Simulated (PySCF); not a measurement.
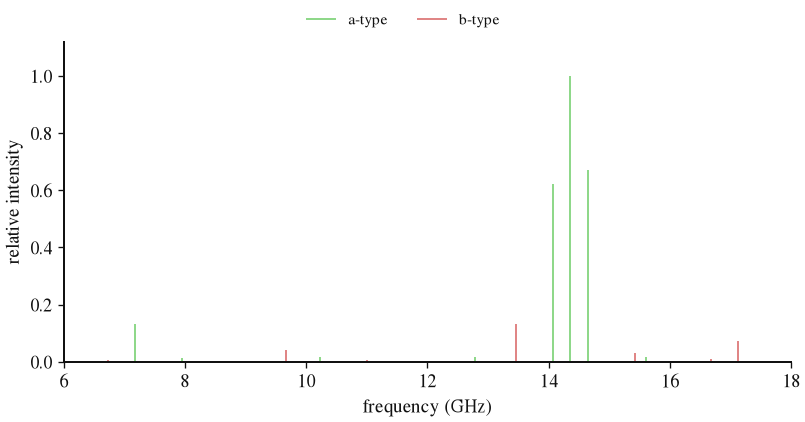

CH₆GaN, SMILES C[NH][GaH2], singlet. Simulated rotational absorption lines between 6 and 18 GHz at 10 K: rigid rotor with the equilibrium constants and dipole of one optimised conformer (PBE0-D3(BJ)/def2-SVP, PySCF 2.14.0), commonest isotopes; no centrifugal distortion, hyperfine structure, internal rotation or nuclear-spin weights; lines within 1 MHz of each other are summed. Lines of different type are drawn apart.

Question: What are the rotational constants, and what kind of rotor is it?

Answer: Rotational constants A, B, C = 35.22, 3.732, 3.448 GHz; Ray's κ = −0.98, a near-prolate asymmetric top.

Question: Assign the strongest lines, as J(Ka,Kc).

Answer:
```tsv
GHz	upper	lower	type	relative intensity
14.36	2(0,2)	1(0,1)	a	1.00
14.64	2(1,1)	1(1,0)	a	0.67
14.08	2(1,2)	1(1,1)	a	0.62
13.46	6(0,6)	5(1,5)	b	0.13
7.18	1(0,1)	0(0,0)	a	0.13
17.13	1(1,1)	2(0,2)	b	0.07
```

Note: coarse grid, loose stop and no frequency check, small forces are noise and the end may be a saddle.

The PBE0-D3(BJ)/def2-SVP geometry optimisation behind this (9 atoms in its input) needed 26 s on one thread of Intel Xeon at 2.7 GHz, with a peak memory of 0.37 GiB. The host was shared with other jobs.
